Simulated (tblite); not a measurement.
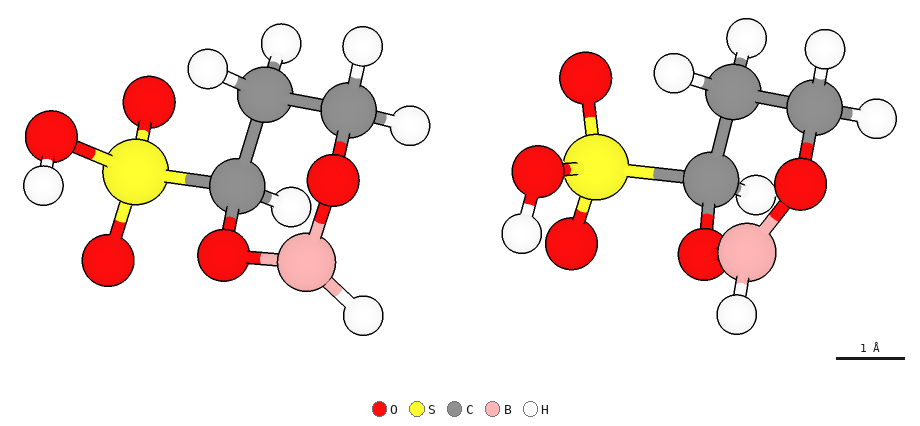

Two geometries of C₃H₇BO₅S, drawn at one scale. One is the start of a relaxation, the other its converged end. Style: ball-and-stick. Shown at a tilt.

These are results of GFN2-xTB geometry optimisation, gas phase (tblite), not measurements. 

Question: Which one is relaxed?

Answer: The right one is the relaxed one. The energy falls by 56.2 kcal/mol in 82 geometry steps. The atom that moves furthest after the best rigid fit is an H atom (1.67 Å). By element the largest moves are H 1.67 Å, O 0.76 Å, B 0.33 Å, C 0.32 Å, S 0.08 Å. Near-neighbour distances that change, for instance: B–O 1.466 → 1.341 Å, B–O 1.464 → 1.367 Å, O–S 1.682 → 1.607 Å, O–S 1.499 → 1.426 Å. Bond angles that change, for instance: C–O–B 107.5° → 120.4°, C–O–B 107.9° → 119.5°, O–S–O 109.1° → 119.2°. Groups turn about B–O by about 75°, B–O by about 75°, C–O by about 35°. The run took 1.1 s on 1 thread of Arm Neoverse N1 (shared host).
